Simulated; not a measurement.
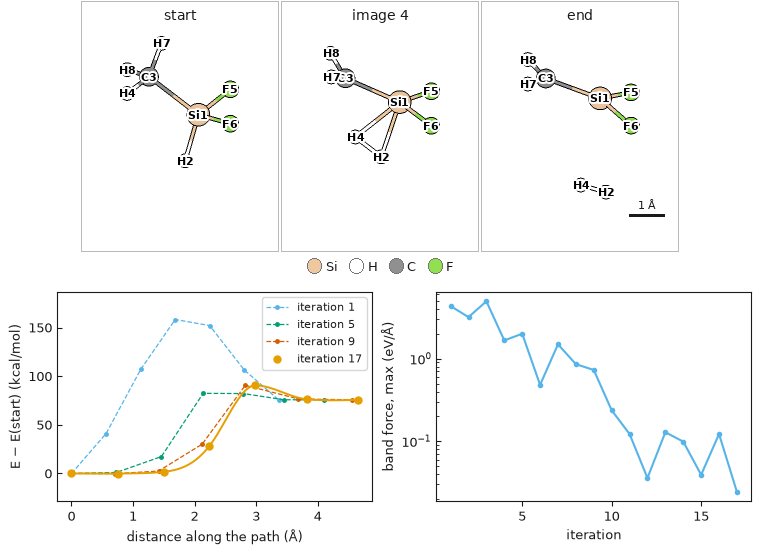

NEB run on CH4F2Si. Images are numbered from 0 (start) to 6 (end). The plot follows the band through its iterations. Style: ball-and-stick. Shown from a free direction.

Theory: RKS PBE0-D4/def2-SVP.

The input:
```yaml
crystal:
  periodic: [false, false, false]
  atoms:
    - {symbol: Si, position_ang: [-0.422714, -0.074637, 0.736087]}
    - {symbol: H, position_ang: [0.120523, -1.034056, 1.719048]}
    - {symbol: C, position_ang: [0.528122, 0.046379, -0.834298]}
    - {symbol: H, position_ang: [0.559089, -0.921999, -1.339645]}
    - {symbol: F, position_ang: [-0.485759, 1.350935, 1.439236]}
    - {symbol: F, position_ang: [-1.923646, -0.501051, 0.426354]}
    - {symbol: H, position_ang: [0.068804, 0.772184, -1.509558]}
    - {symbol: H, position_ang: [1.555481, 0.362245, -0.637123]}
basis:
  gaussian: {orbitals: def2-SVP}
hamiltonian: {xc: pbe0, dispersion: d4}
neb:
  images: 5
  climbing: true
  max_iterations: 40
  initial_path: idpp
  final_atoms:
    - {symbol: Si, position_ang: [-0.452478, 0.540044, 0.199024]}
    - {symbol: H, position_ang: [0.142362, -1.951898, 1.555317]}
    - {symbol: C, position_ang: [0.362594, 0.766079, -1.244317]}
    - {symbol: H, position_ang: [0.528795, -1.906175, 0.914553]}
    - {symbol: F, position_ang: [0.022466, 0.992896, 1.629887]}
    - {symbol: F, position_ang: [-1.864970, -0.128473, 0.388715]}
    - {symbol: H, position_ang: [-0.064630, 0.430813, -2.179078]}
    - {symbol: H, position_ang: [1.325760, 1.256712, -1.264001]}
```

Run as
```bash
dft run in.yaml --threads 2 --pin off --events-out ev --progress --plain --max-ram 4352MiB
```

Question: How did the profile develop, and is the result final?

Answer: The run is converged, with reservations. The band converged in 17 iterations. The largest component of the band force went from 4.3 to 0.024 eV/Å. The climbing image converged on the top of the path. The largest force component is 0.95 eV/Å at the start and 1.04 eV/Å at the end; unless such forces sit on atoms held in place, that end is no minimum, and the barrier measured from it can be far off. The first iteration put the highest image at 158.4 kcal/mol. Forward barrier 90.6 kcal/mol, backward barrier 14.8 kcal/mol, with image 4 at the top; the reaction energy is +75.8 kcal/mol. Image 1 lies below both ends, at −0.2 kcal/mol, so an end isn't at the bottom of its valley.

Run time: the run behind this (8 atoms in its input) took 72 s on 2 threads of AMD EPYC 9R45. The host was shared, and the program was a development build.
